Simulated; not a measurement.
# C2H6BSb: vertical energies of changing the electron count in Python

What does it cost to change the electron count of C2H6BSb? Wanted for C2H6BSb: vertical energies of changing the electron count. SMILES: [CH3][Sb]1[BH][CH2]1.

Program: an electronic-structure code, driven from Python. Level of theory: B3LYP/def2-SVP. These are calculated values, not measurements.

### Step 1. Starting point

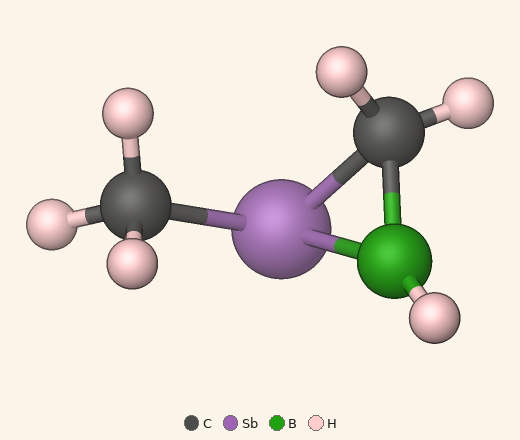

The structure that the script starts from, seen from a chosen angle (carbon dark grey, antimony purple, boron green, hydrogen pink).

No structure file is read: the coordinates are typed or built in the script.

### Step 2. Script

File run_ip.py:

```python
import dft as az


def energy_of(molecule, charge=0, unpaired=0):
    calc = (
        molecule.calculation()
        .basis(gaussian='def2-SVP')
        .functional('b3lyp')
    )
    if charge:
        calc = calc.charge(charge)
    if unpaired:
        calc = calc.spin('collinear', total=unpaired)
    return calc.run().report['free_energy_ev']

geometry_ang = [
    ('C', (-1.0636, 0.9382, -0.8115)),
    ('Sb', (0.6905, -0.1153, -1.3055)),
    ('B', (0.3127, -1.5689, 0.5068)),
    ('C', (1.3353, -0.274, 0.6489)),
    ('H', (-1.4746, 1.495, -1.751)),
    ('H', (-1.8934, 0.2975, -0.4663)),
    ('H', (-0.8724, 1.7367, -0.0316)),
    ('H', (-0.1259, -2.5058, 0.9906)),
    ('H', (2.3313, -0.5293, 0.8543)),
    ('H', (0.8433, 0.4747, 1.3682)),
]
system = az.Crystal.molecule()
for symbol, xyz in geometry_ang:
    system = system.atom(symbol, xyz)

parent = energy_of(system, 0, 0)
cation = energy_of(system, 1, 1)
print(f'E(N)   = {parent:.5f} eV')
print(f'E(N-1) = {cation:.5f} eV  (1 unpaired)')
print(f'vertical ionisation energy {cation - parent:.3f} eV')
```

### Step 3. The input behind the calls

The package turns the script's settings into the engine's input (first run):

```yaml
crystal:
  periodic: [false, false, false]
  atoms:
    - { symbol: C, position_ang: [-1.0636, 0.9382, -0.8115] }
    - { symbol: Sb, position_ang: [0.6905, -0.1153, -1.3055] }
    - { symbol: B, position_ang: [0.3127, -1.5689, 0.5068] }
    - { symbol: C, position_ang: [1.3353, -0.274, 0.6489] }
    - { symbol: H, position_ang: [-1.4746, 1.495, -1.751] }
    - { symbol: H, position_ang: [-1.8934, 0.2975, -0.4663] }
    - { symbol: H, position_ang: [-0.8724, 1.7367, -0.0316] }
    - { symbol: H, position_ang: [-0.1259, -2.5058, 0.9906] }
    - { symbol: H, position_ang: [2.3313, -0.5293, 0.8543] }
    - { symbol: H, position_ang: [0.8433, 0.4747, 1.3682] }
basis:
  gaussian:
    orbitals: def2-SVP
hamiltonian:
  xc: b3lyp
```

### Step 4. Running it

Launch:

```bash
$ python run_ip.py
```

Standard output:

```text
E(N)   = -9383.35166 eV
E(N-1) = -9375.62887 eV  (1 unpaired)
vertical ionisation energy 7.723 eV
```

Run time: 12 s. Hardware: 1 thread of Arm Neoverse V1, shared host; peak memory 0.33 GiB.

### Step 5. What changed from run to run

The engine's inputs for the other runs:

Run 2, against run 1:

```diff
@@ -18,0 +19,4 @@
+magnetization:
+  spin_polarized: true
+  initial_magnetization: 1.0
+total_charge: 1.0
```

Lines on the test bed's own set-up are left out of the output.

### Step 6. What each run gave

From the records of these 2 runs:

| run | system | unpaired or total moment | energy (eV) | <S²> | SCF cycles | CPU time (s) |
| --- | --- | --- | --- | --- | --- | --- |
| 1 | C2H6BSb | not set | -9383.3517 | 0.00 | 19 | 3.3 |
| 2 | C2H6BSb, charge +1 | 1 | -9375.6289 | 0.75 | 29 | 8.4 |

Totals carry meaning only in balanced differences at one level of theory.

### Step 7. What came out

```
                  quantity     value
vertical ionisation energy  7.723 eV
             runs compared         2
```

In words: The ionisation energy is a difference of two total energies at the neutral geometry. At this unrelaxed geometry removing an electron costs 7.72 eV. What to keep in mind:
- The geometry is a force-field or estimated start, not a minimum of this method, and the basis set is short of its limit. All parts are taken at fixed geometry, without zero-point energy. At an unrelaxed start these energies can be a whole eV from those at the minimum, and a small affinity can change sign.
- def2 sets replace the cores of elements past krypton by effective core potentials.
- b3lyp holds the VWN-RPA fit, as in Gaussian; the form of ORCA and Turbomole is b3lyp5.
